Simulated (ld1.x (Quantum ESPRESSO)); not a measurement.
# A PAW potential for Ti, from input to tests, part 2 of 2

Do these settings give a usable potential? It is generated, then checked for transferability, scattering, ghosts and hardness.

ld1.x (Quantum ESPRESSO) 7.5; PBE, scalar-relativistic. The steps go on from the part before.

## 3. Testing the new file in other configurations

File Ti.test.in:

```
 &input
   title='Ti', zed=22., rel=1, dft='PBE', iswitch=2,
   config='[Ar] 3d2 4s1.75 4p0'
 /
 &test
   file_pseudo='Ti.UPF', nconf=8,
   configts(1)='3d2 4s1.75 4p0',
   configts(2)='3d2 4s2 4p0',
   configts(3)='3d2 4s1 4p0',
   configts(4)='3d2 4s0 4p0',
   configts(5)='3d1 4s0 4p0',
   configts(6)='3d3 4s0 4p0',
   configts(7)='3d2 4s0 4p1',
   configts(8)='3d2.5 4s1.5 4p0'
 /
```

Started as:

```
$ ld1.x < Ti.test.in > Ti.test.out
```

Ti.test.out, the pseudopotential blocks, each with the warnings that came before it:

```text
     ---------------------- Testing the pseudopotential ----------------------

     Ti
     scalar relativistic calculation

     atomic number is 22.00   valence charge is  4.00
     dft =SLA  PW   PBX  PBC   lsd =0 sic =0 latt =0  beta=0.20 tr2=1.0E-14
     mesh =1177 r(mesh) = 100.37945 xmin = -7.00 dx = 0.01250

     n l     nl             e AE (Ry)        e PS (Ry)    De AE-PS (Ry)
     3 2     3D   1( 2.00)       -0.43433       -0.43434        0.00000
     1 0     4S   1( 1.75)       -0.43110       -0.43110        0.00000
     2 1     4P   1( 0.00)       -0.19587       -0.19587       -0.00000

     eps = 3.2E-15  iter =  3

     Etot =   -1707.036303 Ry,    -853.518151 Ha,  -23225.412088 eV
     Etotps =   -87.002878 Ry,     -43.501439 Ha,   -1183.734456 eV

     Ekin =      18.008933 Ry,       9.004467 Ha,     245.024020 eV
     Encl =     -26.710551 Ry,     -13.355276 Ha,    -363.415566 eV
     Ehrt =       5.464527 Ry,       2.732264 Ha,      74.348679 eV
     Ecxc =     -83.765787 Ry,     -41.882893 Ha,   -1139.691589 eV
     (Ecc =      -1.190942 Ry,      -0.595471 Ha,     -16.203587 eV)

     ---------------------- End of pseudopotential test ----------------------

     ---------------------- Testing the pseudopotential ----------------------

     Ti
     scalar relativistic calculation

     atomic number is 22.00   valence charge is  4.00
     dft =SLA  PW   PBX  PBC   lsd =0 sic =0 latt =0  beta=0.20 tr2=1.0E-14
     mesh =1177 r(mesh) = 100.37945 xmin = -7.00 dx = 0.01250

     n l     nl             e AE (Ry)        e PS (Ry)    De AE-PS (Ry)
     3 2     3D   1( 2.00)       -0.31302       -0.31395        0.00094
     1 0     4S   1( 2.00)       -0.32830       -0.32817       -0.00013
     2 1     4P   1( 0.00)       -0.10777       -0.10770       -0.00006

     eps = 8.4E-15  iter = 10

     Etot =   -1707.131133 Ry,    -853.565567 Ha,  -23226.702321 eV
     Etotps =   -87.097702 Ry,     -43.548851 Ha,   -1185.024605 eV
     dEtot_ae =      -0.094830 Ry
     dEtot_ps =      -0.094824 Ry,   Delta E=      -0.000006 Ry

     Ekin =      18.023823 Ry,       9.011912 Ha,     245.226611 eV
     Encl =     -27.206810 Ry,     -13.603405 Ha,    -370.167506 eV
     Ehrt =       5.923539 Ry,       2.961770 Ha,      80.593856 eV
     Ecxc =     -83.838255 Ry,     -41.919127 Ha,   -1140.677567 eV
     (Ecc =      -1.190942 Ry,      -0.595471 Ha,     -16.203587 eV)

     ---------------------- End of pseudopotential test ----------------------

     ---------------------- Testing the pseudopotential ----------------------

     Ti
     scalar relativistic calculation

     atomic number is 22.00   valence charge is  4.00
     dft =SLA  PW   PBX  PBC   lsd =0 sic =0 latt =0  beta=0.20 tr2=1.0E-14
     mesh =1177 r(mesh) = 100.37945 xmin = -7.00 dx = 0.01250

     n l     nl             e AE (Ry)        e PS (Ry)    De AE-PS (Ry)
     3 2     3D   1( 2.00)       -0.83550       -0.83465       -0.00085
     1 0     4S   1( 1.00)       -0.76075       -0.76088        0.00013
     2 1     4P   1( 0.00)       -0.48549       -0.48553        0.00005

     eps = 9.1E-15  iter = 13

     Etot =   -1706.591160 Ry,    -853.295580 Ha,  -23219.355616 eV
     Etotps =   -86.557638 Ry,     -43.278819 Ha,   -1177.676662 eV
     dEtot_ae =       0.445142 Ry
     dEtot_ps =       0.445240 Ry,   Delta E=      -0.000097 Ry

     Ekin =      17.651012 Ry,       8.825506 Ha,     240.154258 eV
     Encl =     -24.818656 Ry,     -12.409328 Ha,    -337.675022 eV
     Ehrt =       4.135510 Ry,       2.067755 Ha,      56.266479 eV
     Ecxc =     -83.525504 Ry,     -41.762752 Ha,   -1136.422377 eV
     (Ecc =      -1.190942 Ry,      -0.595471 Ha,     -16.203587 eV)

     ---------------------- End of pseudopotential test ----------------------

     ---------------------- Testing the pseudopotential ----------------------

     Ti
     scalar relativistic calculation

     atomic number is 22.00   valence charge is  4.00
     dft =SLA  PW   PBX  PBC   lsd =0 sic =0 latt =0  beta=0.20 tr2=1.0E-14
     mesh =1177 r(mesh) = 100.37945 xmin = -7.00 dx = 0.01250

     n l     nl             e AE (Ry)        e PS (Ry)    De AE-PS (Ry)
     3 2     3D   1( 2.00)       -1.44648       -1.45138        0.00490
     1 0     4S   1( 0.00)       -1.24186       -1.24298        0.00112
     2 1     4P   1( 0.00)       -0.91224       -0.91278        0.00054

     eps = 1.2E-15  iter =  9

     Etot =   -1705.593615 Ry,    -852.796807 Ha,  -23205.783315 eV
     Etotps =   -85.559549 Ry,     -42.779775 Ha,   -1164.096971 eV
     dEtot_ae =       1.442688 Ry
     dEtot_ps =       1.443329 Ry,   Delta E=      -0.000640 Ry

     Ekin =      16.395318 Ry,       8.197659 Ha,     223.069671 eV
     Encl =     -21.374406 Ry,     -10.687203 Ha,    -290.813609 eV
     Ehrt =       2.589673 Ry,       1.294836 Ha,      35.234292 eV
     Ecxc =     -83.170134 Ry,     -41.585067 Ha,   -1131.587325 eV
     (Ecc =      -1.190942 Ry,      -0.595471 Ha,     -16.203587 eV)

     ---------------------- End of pseudopotential test ----------------------

     Warning: n=3, l=2 expected 0 nodes, found 1
     ---------------------- Testing the pseudopotential ----------------------

     Ti
     scalar relativistic calculation

     atomic number is 22.00   valence charge is  4.00
     dft =SLA  PW   PBX  PBC   lsd =0 sic =0 latt =0  beta=0.20 tr2=1.0E-14
     mesh =1177 r(mesh) = 100.37945 xmin = -7.00 dx = 0.01250

     n l     nl             e AE (Ry)        e PS (Ry)    De AE-PS (Ry)
     3 2     3D   1( 1.00)       -2.54976       -2.65934        0.10958  !
     1 0     4S   1( 0.00)       -1.94362       -1.94775        0.00413
     2 1     4P   1( 0.00)       -1.53584       -1.55724        0.02140  !

     eps = 8.2E-15  iter =  7

     Etot =   -1703.612957 Ry,    -851.806478 Ha,  -23178.835093 eV
     Etotps =   -83.529473 Ry,     -41.764736 Ha,   -1136.476373 eV
     dEtot_ae =       3.423346 Ry
     dEtot_ps =       3.473405 Ry,   Delta E=      -0.050059 Ry

     Ekin =       9.943291 Ry,       4.971645 Ha,     135.285366 eV
     Encl =     -12.368737 Ry,      -6.184369 Ha,    -168.285243 eV
     Ehrt =       0.743244 Ry,       0.371622 Ha,      10.112355 eV
     Ecxc =     -81.847271 Ry,     -40.923635 Ha,   -1113.588850 eV
     (Ecc =      -1.190942 Ry,      -0.595471 Ha,     -16.203587 eV)

     ---------------------- End of pseudopotential test ----------------------

     Warning: n=2, l=1 expected 0 nodes, found 1
     ---------------------- Testing the pseudopotential ----------------------

     Ti
     scalar relativistic calculation

     atomic number is 22.00   valence charge is  4.00
     dft =SLA  PW   PBX  PBC   lsd =0 sic =0 latt =0  beta=0.20 tr2=1.0E-14
     mesh =1177 r(mesh) = 100.37945 xmin = -7.00 dx = 0.01250

     n l     nl             e AE (Ry)        e PS (Ry)    De AE-PS (Ry)
     3 2     3D   1( 3.00)       -0.58982       -0.57743       -0.01239  !
     1 0     4S   1( 0.00)       -0.66089       -0.63605       -0.02484  !
     2 1     4P   1( 0.00)       -0.41316       -0.41316        0.00000

     eps = 1.8E-15  iter = 10

     Etot =   -1706.587642 Ry,    -853.293821 Ha,  -23219.307744 eV
     Etotps =   -86.543788 Ry,     -43.271894 Ha,   -1177.488216 eV
     dEtot_ae =       0.448661 Ry
     dEtot_ps =       0.459090 Ry,   Delta E=      -0.010429 Ry

     Ekin =      19.341759 Ry,       9.670880 Ha,     263.158038 eV
     Encl =     -26.713295 Ry,     -13.356647 Ha,    -363.452893 eV
     Ehrt =       4.823959 Ry,       2.411979 Ha,      65.633304 eV
     Ecxc =     -83.996211 Ry,     -41.998105 Ha,   -1142.826665 eV
     (Ecc =      -1.190942 Ry,      -0.595471 Ha,     -16.203587 eV)

     ---------------------- End of pseudopotential test ----------------------

     ---------------------- Testing the pseudopotential ----------------------

     Ti
     scalar relativistic calculation

     atomic number is 22.00   valence charge is  4.00
     dft =SLA  PW   PBX  PBC   lsd =0 sic =0 latt =0  beta=0.20 tr2=1.0E-14
     mesh =1177 r(mesh) = 100.37945 xmin = -7.00 dx = 0.01250

     n l     nl             e AE (Ry)        e PS (Ry)    De AE-PS (Ry)
     3 2     3D   1( 2.00)       -0.91683       -0.91887        0.00205
     1 0     4S   1( 0.00)       -0.81019       -0.81065        0.00046
     2 1     4P   1( 1.00)       -0.53050       -0.53058        0.00008

     eps = 2.7E-15  iter =  9

     Etot =   -1706.313609 Ry,    -853.156804 Ha,  -23215.579331 eV
     Etotps =   -86.279861 Ry,     -43.139931 Ha,   -1173.897317 eV
     dEtot_ae =       0.722694 Ry
     dEtot_ps =       0.723016 Ry,   Delta E=      -0.000322 Ry

     Ekin =      17.269200 Ry,       8.634600 Ha,     234.959440 eV
     Encl =     -24.009145 Ry,     -12.004573 Ha,    -326.661064 eV
     Ehrt =       3.906808 Ry,       1.953404 Ha,      53.154837 eV
     Ecxc =     -83.446725 Ry,     -41.723362 Ha,   -1135.350530 eV
     (Ecc =      -1.190942 Ry,      -0.595471 Ha,     -16.203587 eV)

     ---------------------- End of pseudopotential test ----------------------

     ---------------------- Testing the pseudopotential ----------------------

     Ti
     scalar relativistic calculation

     atomic number is 22.00   valence charge is  4.00
     dft =SLA  PW   PBX  PBC   lsd =0 sic =0 latt =0  beta=0.20 tr2=1.0E-14
     mesh =1177 r(mesh) = 100.37945 xmin = -7.00 dx = 0.01250

     n l     nl             e AE (Ry)        e PS (Ry)    De AE-PS (Ry)
     3 2     3D   1( 2.50)       -0.21215       -0.19531       -0.01683  !
     1 0     4S   1( 1.50)       -0.29708       -0.30100        0.00392
     2 1     4P   1( 0.00)       -0.09238       -0.09238        0.00000

     eps = 3.5E-15  iter = 28

     Etot =   -1707.105206 Ry,    -853.552603 Ha,  -23226.349556 eV
     Etotps =   -87.066609 Ry,     -43.533305 Ha,   -1184.601568 eV
     dEtot_ae =      -0.068903 Ry
     dEtot_ps =      -0.063732 Ry,   Delta E=      -0.005171 Ry

     Ekin =      19.833371 Ry,       9.916686 Ha,     269.846765 eV
     Encl =     -29.062547 Ry,     -14.531274 Ha,    -395.416102 eV
     Ehrt =       6.235225 Ry,       3.117612 Ha,      84.834554 eV
     Ecxc =     -84.072658 Ry,     -42.036329 Ha,   -1143.866785 eV
     (Ecc =      -1.190942 Ry,      -0.595471 Ha,     -16.203587 eV)

     ---------------------- End of pseudopotential test ----------------------
```

The tests as a table, with energies relative to 3d2 4s1.75 4p0. A star marks tests that logged a warning.

| valence configuration | charge | ΔE all-electron (eV) | error AE − PS (meV) |
| --- | --- | --- | --- |
| 3d2 4s2 4p0 | 0 | -1.290 | -0.1 |
| 3d2 4s1 4p0 | +1 | 6.056 | -1.3 |
| 3d2 4s0 4p0 | +2 | 19.629 | -8.7 |
| 3d1 4s0 4p0 * | +3 | 46.577 | -681 |
| 3d3 4s0 4p0 * | +1 | 6.104 | -142 |
| 3d2 4s0 4p1 | +1 | 9.833 | -4.4 |
| 3d2.5 4s1.5 4p0 | 0 | -0.937 | -70 |

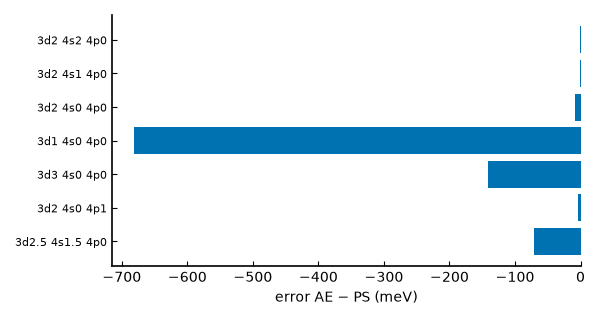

Error of the potential in each test configuration.

## 4. Does it scatter like the atom?

Taken from the files of the generation run. The phase is arctan(r·u′/u) with u = r·R, unwrapped, with energies in Ry. A pole is an energy at which the radial function vanishes at the test radius. The pseudo phase is shifted by a multiple of π to meet the all-electron one at the reference energy. Levels narrower than the energy grid can be missing from the poles. The last column is the largest difference on the grid between −1 and +1 Ry.

| channel | radius (bohr) | reference (Ry) | poles AE | poles PS | window around the reference with phases within 0.05 rad (Ry) | largest difference near zero (rad) |
| --- | --- | --- | --- | --- | --- | --- |
| s | 3.92 | -0.43 | 0.08, 3.42 | -1.41, 0.08, 3.30 | -1.4 to 1.4 | 0.003 |
| p | 3.92 | -0.20 | 0.61, 4.03 | 0.61, 4.18 | below 2.0 | 0.000 |
| d | 3.92 | -0.43 | -0.39, 1.61, 4.98 | -0.39, 1.60, 4.98 | the whole range | 0.008 |

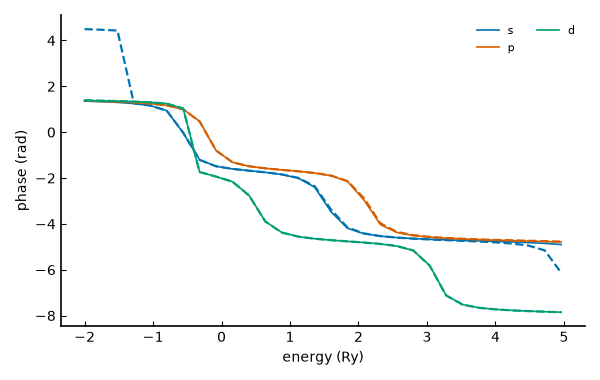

All-electron (solid) and pseudo (dashed) phases against energy.

## 5. Cutoff and ghost test in a Bessel basis

This step uses the generator's waves and projectors in a separate script. Basis: spherical Bessel functions vanishing at 20 bohr, q² up to the cutoff; potential fixed at the reference.

All-electron valence levels (Ry): 4s -0.4311, 4p -0.1959, 3d -0.4343. The lowest levels of each channel (Ry) by cutoff; the last column sums, over occupied levels, occupation times the distance from the level at 400 Ry. A positive value at high cutoff is not a bound level.

```
cutoff (Ry)     s #1     s #2     p #1     p #2     d #1    f #1  Σ f·Δε (mRy)
          8  -0.4311  -0.0666  -0.9555  -0.1950  -0.0746  0.0661         719.4
         10  -0.6203  -0.4311  -1.5881  -0.1958  -0.3381  0.0661         192.5
         12  -0.9765  -0.4311  -1.8977  -0.1958  -0.4175  0.0661          33.7
         15  -1.1840  -0.4311  -2.0785  -0.1958  -0.4323  0.0661           4.1
         18  -1.3347  -0.4311  -2.1192  -0.1959  -0.4340  0.0661           0.7
         21  -1.3781  -0.4311  -2.1352  -0.1959  -0.4340  0.0661           0.6
         25  -1.3983  -0.4311  -2.1420  -0.1959  -0.4342  0.0661           0.3
        400  -1.4119  -0.4311  -2.1443  -0.1959  -0.4343  0.0661           0.0
```

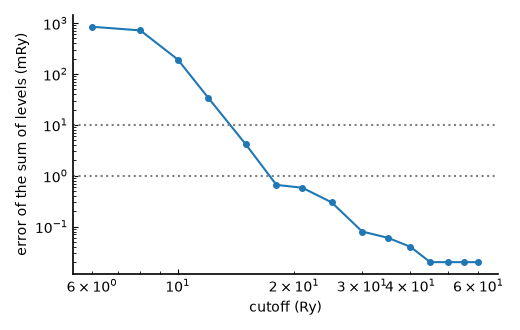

Occupation-weighted error of the valence levels against the cutoff; the dotted lines mark 10 and 1 mRy.

The sum stays within 10 mRy from 15 Ry and within 1 mRy from 18 Ry. The sum leaves out empty levels, which can need more. Ghost test: ghost states, bound below the all-electron valence or empty levels of the same l: p at -29.2 eV, s at -19.2 eV.

## 6. Results

The summary covers parts 1 to 2.

| quantity | value |
| --- | --- |
| cutoffs for 10 and 1 mRy, occupied levels | 15 Ry and 18 Ry |
| bound ghosts | p at -29.18 eV, s at -19.21 eV |
| largest test error (AE − PS) | -681 meV, for 3d1 4s0 4p0 (one of 2 tests with a warning) |
| largest phase difference near zero energy, channels read | 0.008 rad |
| lowest eigenvalue of the overlap (Bessel basis) | 0.178 (s) |
| density cutoff estimated by the generator | 101 Ry |

**Reading.** It has a bound ghost (p, s), a state that the atom doesn't have, and that rules the file out. The worst unpolarised test, 3d1 4s0 4p0, is off by 681 meV on 46.6 eV; by total energies transferability rates as poor. That test lies far up in energy; among those under 40 eV, nearer to bonding, the largest error is 142 meV. By its cutoff, 15 Ry for the looser tolerance, it is soft on the atom at that tolerance. The slowest occupied level is 3d: taken alone it needs 18 Ry to come within 1 mRy, against 6 Ry or less for 4s. Near zero energy the phases of the channels with partial waves agree within 0.008 rad. The pseudo curves have a pole with no partner nearby in the atom's: s at -1.41 Ry. All of this concerns the isolated atom, not yet a solid.

The run behind this took 1.4 s (wall time) on one thread of Arm Neoverse V2. The machine was shared, so the time is rough.
